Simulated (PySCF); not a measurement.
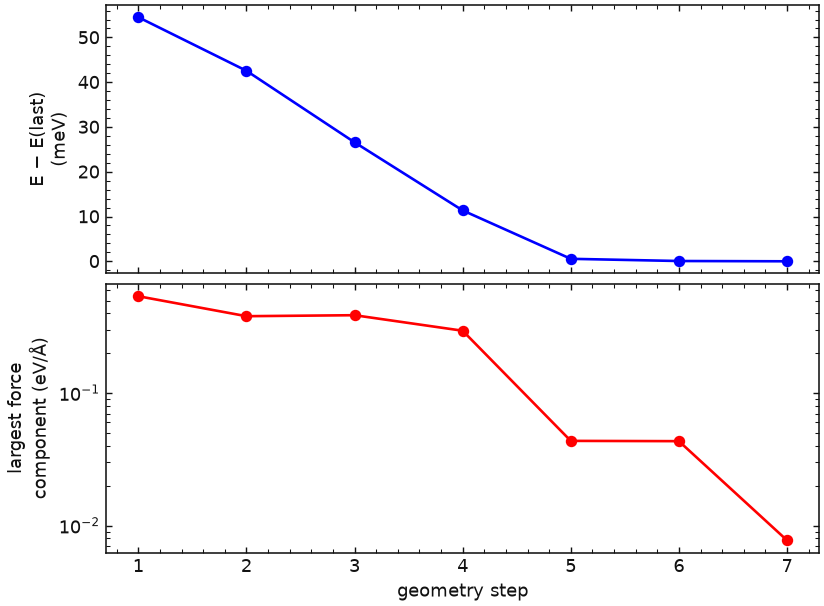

History of a geometry optimisation. The start has point group C2v, which is kept. A held symmetry can leave a saddle point.

RhO2 molecule, multiplicity 2; UKS-based PBE0, Rh def2-TZVP with ECP28, O def2-TZVP; non-relativistic Hamiltonian with scalar-relativistic core potentials; density fitting in PySCF 2.14.0.

> How did the optimisation end?

The optimisation met its thresholds at geometry 7, counting the start as the first. The energy fell by about 55 meV from the first step to the last. The largest force component goes from about 0.54 eV/Å at the start to 8 × 10⁻³ eV/Å at the end.

> By which step was nine tenths of the energy gained?

By step 5 of 7.

The PySCF run behind this (3 atoms in its input) took 12 s (wall time) on 4 threads (processor not recorded).
